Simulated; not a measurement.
## As (honeycomb bilayer): band edges against the vacuum level

Aim: where the band edges of As (honeycomb bilayer) lie below the vacuum, level by level.

Calculated with an electronic-structure code; density functionals and G0W0, plane waves, PAW, Coulomb interaction cut off across the vacuum.

**1. Starting point**

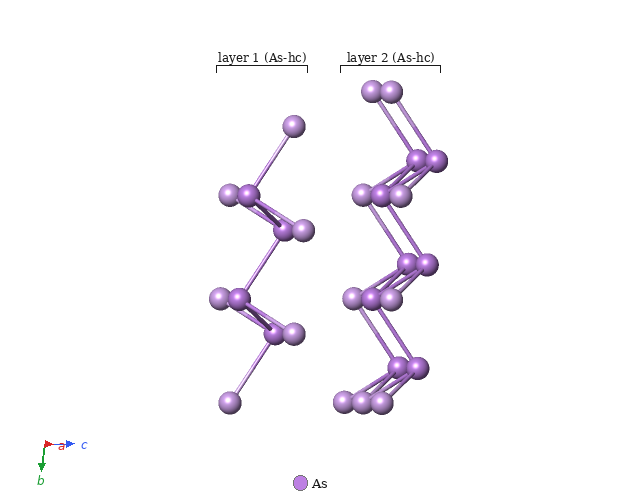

The cell as given, from the side, with the c axis across the page (arsenic purple). 1×2×1 cells are drawn. Some periodic images of atoms are drawn too.

The cell holds 4 atoms: 4 As. Cell: a = 3.614 Å, b = 3.614 Å, c = 34.100 Å, α = 90.0°, β = 90.0°, γ = 120.0°. Regions: layer 1 (As-hc), 2 atoms (2 As); layer 2 (As-hc), 2 atoms (2 As). Vacuum lies along c.

The structure was relaxed with PBE-D3(BJ). In the band run's own cell and settings the largest force is 0.10 eV/Å. The runs that relaxed it are not among those shown. The Coulomb interaction is cut off across the vacuum.

**2. PBE, 6×6×1 mesh**

The cheap functional maps the bands first; the places of the edges decide which points the dearer methods must see.

This step: DFT, PBE, plane waves, PAW; PAW set soft_1.

Input file input.yaml:

```yaml
crystal:
  lattice:
    - [3.614021696, 0.0, 0.0]
    - [-1.807010848, 3.1298345985, 0.0]
    - [0.0, 0.0, 34.1]
  atoms:
    - { symbol: As, position: [0.3333333333, 0.6666666667, 0.4606872782] }
    - { symbol: As, position: [0.6666666667, 0.3333333333, 0.4201710997] }
    - { symbol: As, position: [0.0, 0.0, 0.5798289003] }
    - { symbol: As, position: [0.6666666667, 0.3333333333, 0.5394617589] }
  periodic: [true, true, false]
kpoints:
  mp_grid: { grid: [6, 6, 1] }
  band_path:
    path:
      - [0, 0, 0]
      - [0.5, 0, 0]
      - [0.3333333333333, 0.3333333333333, 0]
      - [0, 0, 0]
    npoints: 10
hamiltonian:
  xc: pbe
  pseudopotentials: { kind: paw, paw: { folder: soft_1 } }
scf:
  occupations: { method: fermi_dirac, width: 0.02 }
  n_extra_bands: 5
output:
  eigenvalues: true
  forces: true
  stress: true
  write_density: true
  write_potential: true
  elf: true
  volumetric_format: npy
```

Launch:

```bash
$ dft run input.yaml --threads 4 --pin off --max-ram 17510MiB --backend cpu --events-out ev --progress --plain --runs-dir out
```

Numbers of over 12 decimals in the logs are rounded to 6 here.

The log of the run:

```text
scf.n_extra_bands = 5 over 30 filled bands (N_el = 60.0): the run solves 35 bands
Engine: dft, aarch64-unknown-linux-gnu
Pseudopotentials: kind: paw
Pseudopotential: As, paw, valence charge 15, recommended cutoff 420 eV (normal), soft_1/As.paw
Functional definition: PBE
  parameter kappa = 0.804
  parameter beta = 0.066725
  exchange = pbe_x(kappa = kappa, mu = beta*pi^2/3)
  correlation = pbe_c(beta = beta)
Crystal: 4 atoms, lattice volume = 385.715 Å³
Basis set: ecut = 420 eV, 7433 PW (Γ), exchange–correlation on 50×50×480 points (8 copies of the dense FFT grid, shifted against one another)
Bands: 35, of which v1, the nominal top of the filled ones, is band 30 counted from 1 (29 counted from 0)
Symmetry: 6 space group operations
Space group: P3m1 (ITA 156), of the structure as read, at distance tolerance 7.3e-5 Å
k-points: 7 of 36 (time reversal used)
Non-local potential: As, projectors of the file, l = 0: 2, l = 1: 2, l = 2: 3, l = 3: 1
PAW form: soft (Blöchl's): semilocal exchange-correlation on the pseudo side does not see the compensation charge
PAW one-centre angular grid: As, 590 points (default); XC on 64 Gauss nodes
Initial density: superposition of atomic densities (neutral atoms: chi_scale 0, normalization atom)
Initial wavefunctions: pseudopotential atomic-orbital guess
Functional: x = pbe(κ = 0.804, μ = 0.219515), c = pbe(β = 0.066725)
iter 1 solved again at ethr=8.98e-4 eV; its pass at ethr=3.10e-3 eV (dr2=5.39e-1 eV) is discarded
SCF iter   1: F=—  HF=-19424.540718 eV  |F-HF|=—  |Δ(HF+E_count)|=         —  Δρ=1.32e-2  dr2=5.41e-1  ethr=8.98e-4  ⟨swp⟩=1.9  Hψ=1598  notcnv=0
preconditioner: auto → Resta (q_TF=auto, 2.001 Å⁻¹)  ε∞=2.0  [insulator: Δε(μ)=0.677 eV  Ē_g=8.659 eV  σ=0.020 eV  W_gap=1.00  n_scr=20 (ndim 8)  ℏωp=8.5 eV  f_vac=0.726  D(μ)=0.00/eV (n_scr^D=0)  ε∞_Penn≈2.0  vacuum switching on, ρ_ref=5.4e-3 e/Å³]
SCF iter   2: F=—  HF=-19424.488184 eV  |F-HF|=—  |Δ(HF+E_count)|=   5.25e-2  Δρ=7.12e-3  dr2=2.16e-1  ethr=8.98e-4  ⟨swp⟩=3.3  Hψ=460  notcnv=0
SCF iter   3: F=—  HF=-19424.580182 eV  |F-HF|=—  |Δ(HF+E_count)|=   9.20e-2  Δρ=4.71e-3  dr2=1.48e0  ethr=3.61e-4  ⟨swp⟩=4.1  Hψ=628  notcnv=0  defer=6  recentre
SCF iter   4: F=—  HF=-19424.472507 eV  |F-HF|=—  |Δ(HF+E_count)|=   1.08e-1  Δρ=1.17e-3  dr2=4.58e-2  ethr=3.61e-4  ⟨swp⟩=4.3  Hψ=641  notcnv=0  defer=5
SCF iter   5: F=—  HF=-19424.468009 eV  |F-HF|=—  |Δ(HF+E_count)|=   4.50e-3  Δρ=6.14e-4  dr2=1.37e-3  ethr=7.64e-5  ⟨swp⟩=4.1  Hψ=383  notcnv=0  defer=7
SCF iter   6: F=—  HF=-19424.468546 eV  |F-HF|=—  |Δ(HF+E_count)|=   5.37e-4  Δρ=2.01e-4  dr2=1.30e-4  ethr=2.28e-6  ⟨swp⟩=3.0  Hψ=353  notcnv=0  defer=5
SCF iter   7: F=—  HF=-19424.468649 eV  |F-HF|=—  |Δ(HF+E_count)|=   1.04e-4  Δρ=3.29e-5  dr2=4.43e-6  ethr=2.17e-7  ⟨swp⟩=2.9  Hψ=334  notcnv=0  defer=5
SCF iter   8: F=—  HF=-19424.468675 eV  |F-HF|=—  |Δ(HF+E_count)|=   2.60e-5  Δρ=1.13e-5  dr2=4.71e-7  ethr=7.39e-9  ⟨swp⟩=4.0  Hψ=537  notcnv=0  defer=5
SCF iter   9: F=-19424.468676 eV  HF=-19424.468676 eV  |F-HF|=2.30e-9  |Δ(HF+E_count)|=   7.06e-7  Δρ=2.98e-6  dr2=4.90e-8  ethr=1.67e-10  ⟨swp⟩=19.3  Hψ=2624  notcnv=0
SCF 1 converged in 9 iterations: F = -19424.468676 eV  dr2 = 4.90e-8
  Residual-converged pass: ⟨swp⟩=1.1  Hψ=274  notcnv=0  max |occ|·‖R‖ = 6.8e-9 eV (tolerance 1.0e-8 eV)  dr2=4.90e-8  dr2_onsite=3.27e-8  max |Δocc| = 1.5e-19
[...]
NSCF: frozen V_eff on 31 k-points
SCF converged after 9 iterations
Free energy (F): -19424.468676 eV
Harris-Foulkes:  -19424.468676 eV  (|F-HF|=2.30e-9)
Internal energy: -19424.468676 eV  (E = F + TS)
E sigma→0 (E₀):  -19424.468676 eV
Entropy (-TS):   -0.000000 eV (-0.000 meV/atom)
Fermi energy:    -4.424928 eV
--- Per-component energies (eV) ---
  E_band       = -1830.629337
  E_kinetic    = 385.801586
  E_local      = -181200.357462  (includes V_loc(G=0)·N_el)
  E_nonlocal   = -1571.866498
  E_hartree    = 90648.656608
  E_xc         = -279.926728
  E_vxc        = -292.471975  (∫ρ·V_xc dr)
  E_paw        = -8053.481293  (= ΣΔE_a)
  E_vpaw       = -449.025399  (= ΣTr[D̂ρ^β])
  E_aug_tail   = -0.000027  (compensation charges beyond the density's cutoff)
  E_ewald      = 80646.705138
  E_smearing   = -0.000000  (= −TS)
  E_closure    = -0.000000  (closes the sum)
  Σ components = -19424.468676   (vs F -19424.468676, Δ=0.00e0)
--- Forces (eV/Å), atoms counted from 1 ---
  atom   1  As     0.00000000    -0.00000000    -0.07720165
  atom   2  As     0.00000000     0.00000000    -0.09646551
  atom   3  As    -0.00000000     0.00000000     0.10065727
  atom   4  As    -0.00000000    -0.00000000     0.07300296
  max |Σ_I F_I| component: 6.93e-6 eV/Å
--- 2D stress c σ (N/m, compression-positive) ---
        1.697282      -0.000000       0.000000
       -0.000000       1.697282       0.000000
        0.000000       0.000000       0.000000
  P = ½ c Tr σ = 1.6973 N/m
--- Band table (eV; the first three rows and the last of 7) ---
  k-point 0: bands = [... 26 lower, -5.5659, -5.3576, -5.3576, -4.7913, -3.5975, -2.4815, -2.1148, -2.1148, ... 1 higher]
  k-point 1: bands = [... 26 lower, -6.3016, -6.2580, -5.9787, -4.7344, -3.1810, -2.8472, -1.5880 (-1.5880°), -1.2457, ... 1 higher]
  k-point 2: bands = [... 26 lower, -7.1475, -6.8304, -6.4708, -5.9411, -4.1156, -3.0225, -1.6310, -1.4101, ... 1 higher]
  k-point 6: bands = [... 26 lower, -8.1281, -7.5698, -7.3507, -6.7663, -3.6004, -3.2235, -1.4324, -0.5179, ... 1 higher]
  ° read free of the cell's end (the report's vacuum.weakly_bound_levels)
```

Wall time 7.6 s (4 threads of Arm Neoverse V1, shared host); peak memory 0.78 GiB.

Numbers from this step:

```
filled bands                    : 30
gap                             : 0.3905 eV
valence top at                  : k = (0.067, 0.067, 0.000)
conduction bottom at            : k = (0.350, 0.000, 0.000)
least direct gap                : 1.194 eV
cell height                     : 34.1 Å
thickness between outer atoms   : 5.444 Å
ionisation potential (top face) : 4.587 eV
electron affinity (top face)    : 4.197 eV
```

The gap is indirect, with the least direct gap 0.80 eV higher.

Planar mean of the electrostatic potential energy against height above the sheet's middle:

```tsv
height above the sheet's middle (Å)	planar mean of the electrostatic potential energy (eV)
-9	-0.0765
-8	-0.0766
-7	-0.0770
-6	-0.0831
-5	-0.161
-4	-1.32
-3	-6.90
-2	-11.3
-1	-7.09
0	-1.96
1	-6.95
2	-11.2
3	-6.77
4	-1.17
5	-0.00912
6	0.0699
7	0.0760
8	0.0764
9	0.0765
```

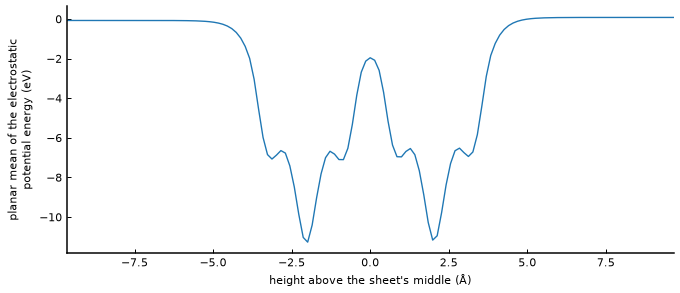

Planar mean of the electrostatic potential energy, plotted against height above the sheet's middle.

**3. HSE06, 6×6×1 mesh**

HSE06 mixes in a quarter of exact exchange at short range. Exchange couples all pairs of k points, which makes a full band path dear, so levels are read on the mesh and at chosen points.

This step: DFT, HSE06, plane waves, PAW; PAW set soft_1.

Changes to input.yaml since step 2:

```diff
@@ -15,12 +15,13 @@
     path:
-      - [0, 0, 0]
-      - [0.5, 0, 0]
-      - [0.3333333333333, 0.3333333333333, 0]
-      - [0, 0, 0]
-    npoints: 10
+      - [0.0, 0.0, 0.0]
+      - [0.5, 0.0, 0.0]
+      - [0.3333333333, 0.3333333333, 0.0]
+      - [0.0666666667, 0.0666666667, 0.0]
+      - [0.35, 0.0, 0.0]
+    npoints: 1
 hamiltonian:
-  xc: pbe
+  xc: hse06
   pseudopotentials: { kind: paw, paw: { folder: soft_1 } }
 scf:
-  occupations: { method: fermi_dirac, width: 0.02 }
+  occupations: { method: fixed }
   n_extra_bands: 5
@@ -28,4 +29,2 @@
   eigenvalues: true
-  forces: true
-  stress: true
   write_density: true
```

The log of the run:

```text
[...]
davidson cushion auto → on  (no smearing: the cushion is to keep the highest requested band from converging to the state above it; pin scf.eigensolver.cushion to override)
Crystal: 4 atoms, lattice volume = 385.715 Å³
Basis set: ecut = 420 eV, 7433 PW (Γ)
Bands: 35, of which v1, the nominal top of the filled ones, is band 30 counted from 1 (29 counted from 0)
[... 1 set-up line left out ...]
[...]
k-points: 7 of 36 (time reversal used)
[...]
SCF iter   9: F=-19424.469944 eV  HF=-19424.469950 eV  |F-HF|=6.11e-6  |Δ(HF+E_count)|=   4.04e-5  Δρ=3.21e-5  dr2=5.12e-6  ethr=8.07e-7  ⟨swp⟩=4.0  Hψ=612  notcnv=0
SCF 1 stopped early in 9 iterations: F = -19424.469944 eV  dr2 = 5.12e-6
[...]
hybrid SCF converged: 2 outer / 14 inner (+9 warm-up), last move |dexx| = 2.71e-6 eV, tail = 1.85e-7 eV
Stability not checked: this state was not tested for a lower state beside it, because the functional holds exact exchange (a hybrid, or Hartree-Fock), whose exchange loop this test does not read (fock_operator; see scf.lower_state_search)
Free energy (F): -19428.918866 eV
Frozen-core exchange: fock
[...]
Internal energy: -19428.918866 eV  (E = F + TS)
E sigma→0 (E₀):  -19428.918866 eV
Fermi energy:    -5.040710 eV
[...]
--- Band table (eV; the first three rows and the last of 7) ---
  k-point 0: bands = [... 26 lower, -6.0412, -5.8116, -5.8116, -5.0407, -3.2924, -2.2145, -1.8239, -1.8239, ... 1 higher]
  k-point 1: bands = [... 26 lower, -6.8501, -6.7920, -6.4875, -5.0678, -2.9580, -2.6186, -1.2394, -0.8526, ... 1 higher]
  k-point 2: bands = [... 26 lower, -7.7780, -7.4324, -7.0072, -6.4210, -3.9780, -2.8284, -1.3418, -1.0452, ... 1 higher]
  k-point 6: bands = [... 26 lower, -8.8706, -8.2372, -8.0029, -7.3563, -3.4698, -3.0351, -1.0677, -0.1026, ... 1 higher]
  the weakly bound empty levels are not read free of the cell's end (exact_exchange)
```

It took 2.2 min on 4 threads; peak memory 4.9 GiB.

Numbers from this step:

```yaml
gap: 0.8375 eV
valence_top_at: k = (0.067, 0.067, 0.000)
conduction_bottom_at: k = (0.350, 0.000, 0.000)
least_direct_gap: 1.748 eV
cell_height: 34.1 Å
thickness_between_outer_atoms: 5.444 Å
ionisation_potential_top_face: 4.911 eV
electron_affinity_top_face: 4.073 eV
exact_exchange_fraction: 0.25
```

The gap stands +0.45 eV against PBE.

**4. G0W0@PBE, 259 bands, 6×6×1 mesh**

Now the one-shot GW correction: screening in the RPA, then the self-energy of the levels asked for. This step takes PAW set soft_1 files.

This step: G0W0 on PBE, plane waves, PAW; PAW set soft_1.

Input file input.yaml:

```yaml
crystal:
  lattice:
    - [3.614021696, 0.0, 0.0]
    - [-1.807010848, 3.1298345985, 0.0]
    - [0.0, 0.0, 34.1]
  atoms:
    - { symbol: As, position: [0.3333333333, 0.6666666667, 0.4606872782] }
    - { symbol: As, position: [0.6666666667, 0.3333333333, 0.4201710997] }
    - { symbol: As, position: [0.0, 0.0, 0.5798289003] }
    - { symbol: As, position: [0.6666666667, 0.3333333333, 0.5394617589] }
  periodic: [true, true, false]
kpoints:
  mp_grid: { grid: [6, 6, 1] }
hamiltonian:
  xc: pbe
  pseudopotentials: { kind: paw, paw: { folder: soft_1 } }
scf:
  occupations: { method: fixed }
gw:
  n_empty_bands: 229
  ecut_chi: 41
  qp_bands: [v2, c2]
  qp_kpoints: band_edges
  screening: { model: contour_deformation }
```

The log of the run:

```text
[...]
Crystal: 4 atoms, lattice volume = 385.715 Å³
Basis set: ecut = 420 eV, 7433 PW (Γ)
Bands: 36, of which v1, the nominal top of the filled ones, is band 30 counted from 1 (29 counted from 0)
[... 1 set-up line left out ...]
[...]
k-points: 7 of 36 (time reversal used)
[...]
1    32     -2.8471    -9.1753    -3.2099   -12.9354  0.7387    -2.2876    -2.2969  root
[...]
6    29     -7.3506   -15.6160     2.2787   -13.1415  0.6886    -7.5473    -7.5464  root
     6    30     -6.7661   -15.8219     1.9847   -13.7062  0.7120    -6.8997    -6.8971  root
     6    31     -3.6002    -7.8323    -3.1050   -11.3033  0.7378    -3.2328    -3.2343  root
     6    32     -3.2234    -8.1447    -3.2084   -11.7877  0.7389    -2.7839    -2.7888  root
[key lines of the parts left out:]
SCF converged after 10 iterations
Free energy (F): -19424.468667 eV
Fermi energy:    -4.734252 eV
```

Elapsed: 1.8 min, on 4 threads; peak memory 2.5 GiB; 6.9 min of CPU time.

This step gave:

```
bands summed                                 : 259
plane waves in the screening matrix          : 209
G0W0 gap on the mesh                         : 1.078 eV
k of the valence top                         : 0, 0.1667, 0
k of the conduction bottom                   : 0, 0.3333, 0
starting gap on the mesh                     : 0.6188 eV
least direct G0W0 gap on the computed points : 1.928 eV
```

The gap on the mesh goes from 0.62 eV to 1.08 eV, a correction of +0.46 eV. Between the two edge states, bare exchange in place of the xc potential would open the gap by 4.36 eV, and correlation takes back 3.90 eV. The start differs from the 0.39 eV found before because this mesh misses an edge.

**5. G0W0@PBE, 598 bands, 6×6×1 mesh**

Another rung: the empty bands reach about as high as the screening cutoff, so the two stay in balance.

Changes to input.yaml since step 4:

```diff
@@ -18,5 +18,6 @@
   occupations: { method: fixed }
+  convergence: { dr2_threshold: 1.0e-10 }
 gw:
-  n_empty_bands: 229
-  ecut_chi: 41
+  n_empty_bands: 568
+  ecut_chi: 75.0
   qp_bands: [v2, c2]
```

The log of the run:

```text
[...]
Crystal: 4 atoms, lattice volume = 385.715 Å³
Basis set: ecut = 420 eV, 7433 PW (Γ)
Bands: 36, of which v1, the nominal top of the filled ones, is band 30 counted from 1 (29 counted from 0)
[... 1 set-up line left out ...]
[...]
k-points: 7 of 36 (time reversal used)
[...]
3    32     -3.4609    -8.4148    -3.4165   -12.0654  0.7457    -3.2237    -3.2268  root
     6    29     -7.3507   -15.6160     2.0201   -13.1415  0.6878    -7.8130    -7.8051  root *
     6    30     -6.7661   -15.8219     1.6953   -13.7062  0.7078    -7.1937    -7.1865  root *
     6    31     -3.6002    -7.8323    -3.2814   -11.3033  0.7357    -3.4117    -3.4107  root *
     6    32     -3.2234    -8.1447    -3.3963   -11.7877  0.7369    -2.9755    -2.9768  root *
[key lines of the parts left out:]
SCF converged after 15 iterations
Free energy (F): -19424.468667 eV
Fermi energy:    -4.734271 eV
```

It took 11 min on 4 threads; peak memory 7 GiB; 44 min of CPU time.

Numbers from this step:

```
bands summed                                 : 598
plane waves in the screening matrix          : 607
G0W0 gap on the mesh                         : 1.199 eV
k of the valence top                         : 0, 0.1667, 0
k of the conduction bottom                   : 0, 0.3333, 0
starting gap on the mesh                     : 0.6188 eV
least direct G0W0 gap on the computed points : 1.955 eV
```

Against the run with 6×6×1 mesh, 229 empty bands, screening to 41 eV, PAW set soft_1 files, the gap moves by +0.12 eV.

**6. Edges on one scale**

Energies in eV below the vacuum level of the top face. Times are wall times on 4 threads of Arm Neoverse V1, shared host, good to a factor of about two.

```tsv
level	mesh	ionisation potential	electron affinity	difference	time
PBE	6×6×1	4.59	4.20	0.39	7.6 s
HSE06	6×6×1	4.91	4.07	0.84	2.2 min
G0W0@PBE, 259 bands	6×6×1	4.83	3.75	1.08	1.8 min
G0W0@PBE, 598 bands	6×6×1	5.14	3.94	1.20	11 min
```

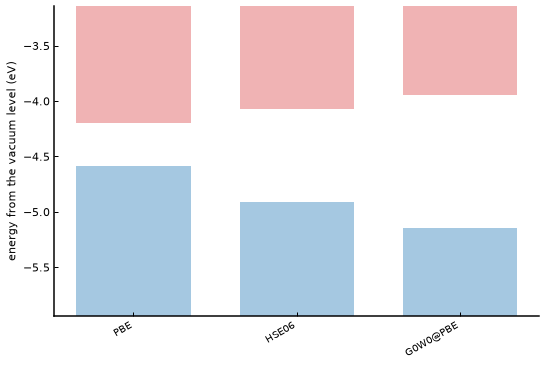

Valence (lower) and conduction (upper) bands against the vacuum level.

**7. Outcome**

```
PBE                                           : IP 4.59 eV, EA 4.20 eV
HSE06                                         : IP 4.91 eV, EA 4.07 eV
G0W0@PBE, 598 bands (short of the band limit) : IP 5.14 eV, EA 3.94 eV
estimated G0W0 limit                          : IP 5.38 eV, EA 4.09 eV
known limits                                  : not at the basis limit; coarse mesh for a sheet; no spin-orbit coupling
```

What this shows: From 259 to 598 bands the ionisation potential grows by +0.31 eV while the gap changes by +0.12 eV. A line in one over the bands estimates limits of 5.38 eV and 4.09 eV. The sheet has a dipole: the vacuum levels of its two faces differ (by 0.15 eV in one of the runs), so the bottom face's values shift. The 6×6×1 mesh misses a band edge: over a band path and the mesh of a run apart the PBE gap is 0.39 eV, so the G0W0 gap over the zone may lie about 0.23 eV below its value on the mesh. Absolute G0W0 levels, the valence edge above all, usually converge more slowly with bands than the gap, and all values hold for this one mesh. The mesh in the plane is coarse for a sheet; gap and any exciton binding can still move on denser ones. The many-body steps are scalar-relativistic: spin-orbit coupling is not in them.

[Paths, hosts, dates, memory and timing lines, banners, echoed tables and standing remarks are left out of the program output.]

[Logs are printed without paths, hosts, clocks, repeated set-up lines and the standing remarks that a program may print on its own settings, such as how far it seeks lower states.]

[Runs of the session that timed out or met a known fault of the program may be left out.]

[Cells called generated may have been cut or substituted from an entry of the Crystallography Open Database or the Materials Project.]

[Hosts, paths, dates, database ids (printed as entryN), source tags and the programs' standing remarks are cut or masked in the printed files.]
